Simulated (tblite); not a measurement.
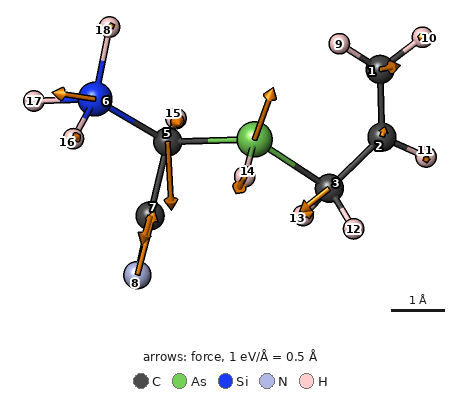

Starting geometry of C₅H₁₀AsNSi with the computed forces as orange arrows. Style: ball-and-stick. Shown at a tilt.

These are results of GFN2-xTB geometry optimisation, gas phase (tblite 0.8.0), not measurements. 

What follows when this structure is relaxed?

It isn't relaxed: the largest force vector, on a C atom, is 2.99 eV/Å. The final displacements have little in common with the starting forces (cosine between the two patterns 0.14). The N atom moves most after the best rigid fit: 0.90 Å. Largest moves by element: N 0.90 Å, H 0.88 Å, C 0.61 Å, As 0.52 Å, Si 0.03 Å. Near-neighbour distances that change, for instance: As–C 3.000 → 3.170 Å, C–Si 1.852 → 1.917 Å, As–H 1.570 → 1.506 Å, C–C 1.468 → 1.415 Å. Among the angles between lasting bonds that change: C–As–H 110.8° → 94.1°, C–As–H 108.3° → 93.0°, C–As–C 109.6° → 97.7°. Among other motions, groups turn about As–C by about 45°. Over 127 geometry steps the energy falls by 22.6 kcal/mol. The run took 0.85 s on 1 thread of Intel(R) Xeon(R) 6975P-C, with other jobs on the host.
